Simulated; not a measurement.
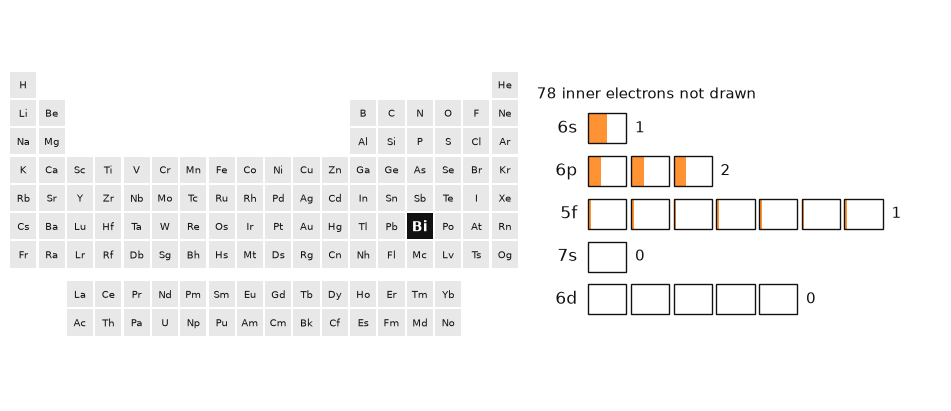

**Figure 1.** Left, the place of bismuth in the periodic table; right, the outer shells as the input fills them: a box for each of the 2l + 1 orbitals, shaded by the share of the shell that is filled, with the electron count at the right.

## Atomic calculation for Bi⁺

System: the Bi⁺ ion in the configuration [Xe] 4f14 5d10 5f1 6s1 6p2 (open shells shared over both j by 2j + 1).
Method: Dirac Kohn-Sham, PBE, spin-unpolarised, spherical densities, finite nucleus (the in-house radial solver).

### Input
```
Z 83
configuration [Xe] 4f14 5d10 6s1 6p2 5f1 7s0 6d0
relativity Dirac
functional pbe,pbe
spin unpolarised
j_filling average
nucleus finite rms 5.5211 fm
c 137.035999084
```

Energies in input and log are in hartree, lengths in bohr (the nuclear radius in fm).

Hardware: 1 CPU thread, shared host.

### The program's output
```
1s1/2   1   2.0000       -3324.59057232
2s1/2   1   2.0000        -597.30852449
2p1/2   1   2.0000        -574.18376494
2p3/2   1   4.0000        -488.94697178
3s1/2   1   2.0000        -144.59083568
3p1/2   1   2.0000        -134.07698931
3p3/2   1   4.0000        -114.99285642
3d3/2   1   4.0000         -97.66317424
3d5/2   1   6.0000         -93.61665655
4s1/2   1   2.0000         -33.61473553
4p1/2   1   2.0000         -29.03040533
4p3/2   1   4.0000         -24.32741855
4d3/2   1   4.0000         -16.84659452
4d5/2   1   6.0000         -15.96860883
4f5/2   1   6.0000          -6.26180408
4f7/2   1   8.0000          -6.06000887
5s1/2   1   2.0000          -6.33321082
5p1/2   1   2.0000          -4.74230619
5p3/2   1   4.0000          -3.83614807
5d3/2   1   4.0000          -1.60841313
5d5/2   1   6.0000          -1.49644481
6s1/2   1   1.0000          -1.01438262
6p1/2   1   0.6667          -0.66315783
6p3/2   1   1.3333          -0.56150279
5f5/2   1   0.4286          -0.09199794
5f7/2   1   0.5714          -0.09188753
7s1/2   1   0.0000          -0.26097735
6d3/2   1   0.0000          -0.21517495
6d5/2   1   0.0000          -0.20882866
Etot -21573.728160220086
Ekin 25198.11696822713
Encl -54625.832607246026
Eh 8251.995277283124
Exc -398.0077984843109
err 1.5098209120964412e-08
it 15
```

### Orbitals

| orbital | occupation | energy (eV) | ⟨r⟩ (bohr) | outer maximum (bohr) |
| --- | --- | --- | --- | --- |
| 1s | 2 | −90466.7 | 0.01580 | 0.00966 |
| 2s | 2 | −16253.6 | 0.06579 | 0.0564 |
| 2p1/2 | 2 | −15624.3 | 0.05388 | 0.0412 |
| 2p3/2 | 4 | −13304.9 | 0.06293 | 0.0490 |
| 3s | 2 | −3934.5 | 0.1710 | 0.159 |
| 3p1/2 | 2 | −3648.4 | 0.1615 | 0.148 |
| 3p3/2 | 4 | −3129.1 | 0.1780 | 0.164 |
| 3d3/2 | 4 | −2657.6 | 0.1545 | 0.127 |
| 3d5/2 | 6 | −2547.4 | 0.1595 | 0.131 |
| 4s | 2 | −914.704 | 0.3770 | 0.356 |
| 4p1/2 | 2 | −789.958 | 0.3777 | 0.354 |
| 4p3/2 | 4 | −661.983 | 0.4124 | 0.386 |
| 4d3/2 | 4 | −458.419 | 0.4161 | 0.376 |
| 4d5/2 | 6 | −434.528 | 0.4271 | 0.386 |
| 5s | 2 | −172.335 | 0.8319 | 0.772 |
| 4f5/2 | 6 | −170.392 | 0.4380 | 0.340 |
| 4f7/2 | 8 | −164.901 | 0.4442 | 0.344 |
| 5p1/2 | 2 | −129.045 | 0.8851 | 0.807 |
| 5p3/2 | 4 | −104.387 | 0.9740 | 0.883 |
| 5d3/2 | 4 | −43.767 | 1.198 | 1.02 |
| 5d5/2 | 6 | −40.720 | 1.239 | 1.05 |
| 6s | 1 | −27.603 | 2.059 | 1.83 |
| 6p1/2 | 0.667 | −18.045 | 2.421 | 2.10 |
| 6p3/2 | 1.333 | −15.279 | 2.689 | 2.34 |
| 7s | 0 | −7.102 | 5.100 | 4.57 |
| 6d3/2 | 0 | −5.855 | 4.435 | 3.62 |
| 6d5/2 | 0 | −5.683 | 4.572 | 3.74 |
| 5f5/2 | 0.429 | −2.503 | 7.615 | 7.12 |
| 5f7/2 | 0.571 | −2.500 | 7.634 | 7.13 |

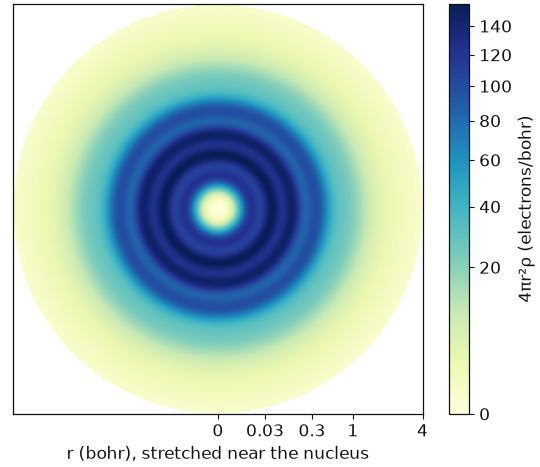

**Figure 2.** The radial density 4πr²ρ as a disc about the nucleus, with the radius drawn as r to the power 0.3. There are 5 maxima, at r = 0.0105, 0.0486, 0.135, 0.345 and 6.87 bohr, parted by minima at 0.0210, 0.0864, 0.247 and 5.95 bohr, inside which lie 2.0, 11.0, 30.2 and 81.3 electrons. The outermost maximum is faint. The configuration has 6 principal shells, so not every shell has a maximum of its own.

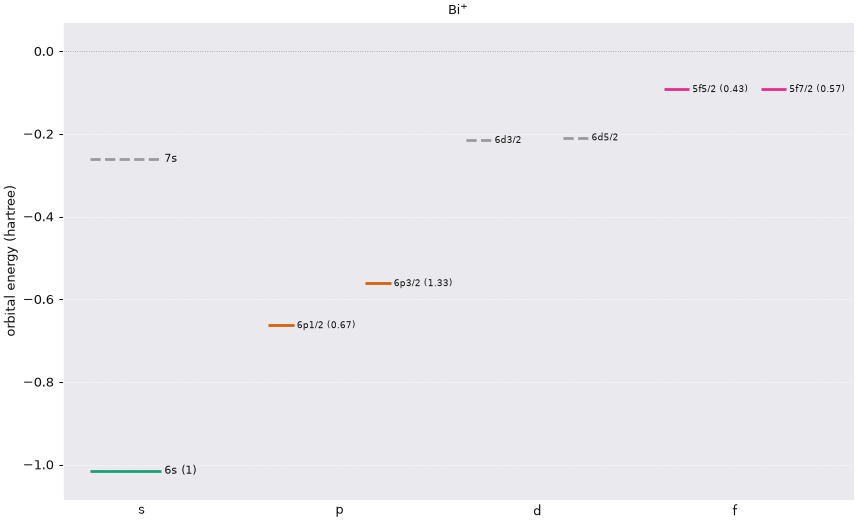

**Figure 3.** The outer levels are drawn by angular momentum (occupations in brackets, the lower j at the left of each column, empty levels dashed). The highest occupied level is 5f7/2 at −0.0919 hartree. The highest 4 occupied levels, from the top down, are 5f7/2 (−0.0919 hartree), 5f5/2 (−0.0920 hartree), 6p3/2 (−0.562 hartree), 6p1/2 (−0.663 hartree). The lowest empty level drawn is 7s at −0.261 hartree, below the highest occupied one, so this filling isn't the aufbau one. Spin-orbit splittings: 5f 0.000110 hartree, 6d 0.00635 hartree, 6p 0.102 hartree. The order isn't aufbau: the empty 7s, 6d3/2 and 6d5/2 levels lie under the highest occupied one.

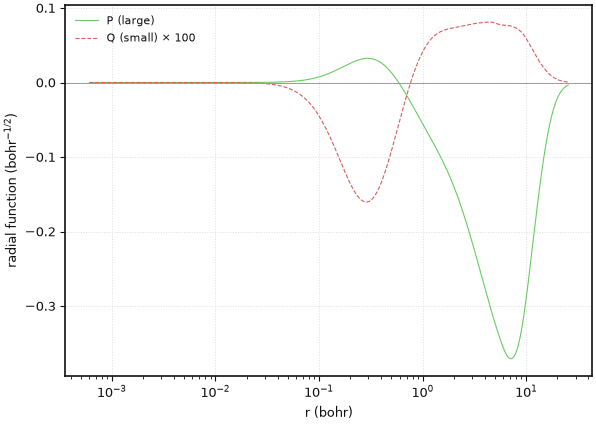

**Figure 4.** The large and small radial components of one occupied spinor. It is 5f7/2. The spinor has κ = −4: the large component has l = 3 and 1 radial node (r = 0.588 bohr), the small one has l = 4. The small component carries 0.00065 % of the norm; ⟨r⟩ = 7.63 bohr and the eigenvalue is −2.50 eV. The nodes of P give n − l − 1 and its extent picks the shell; Q has as many nodes as P for κ < 0 and one more for κ > 0.

### Results in brief

| quantity | value |
| --- | --- |
| outcome | converged |
| total energy | −21573.7282 hartree |
| kinetic energy | 25198.1170 hartree |
| electron–nucleus energy | −54625.8326 hartree |
| Hartree energy | 8251.9953 hartree |
| exchange–correlation energy | −398.007798 hartree |
| radius at density 0.001 e/bohr³ | 4.34 bohr |
| SCF iterations | 15 |

The run behind this took 0.28 s (wall time) on one thread (processor not recorded).
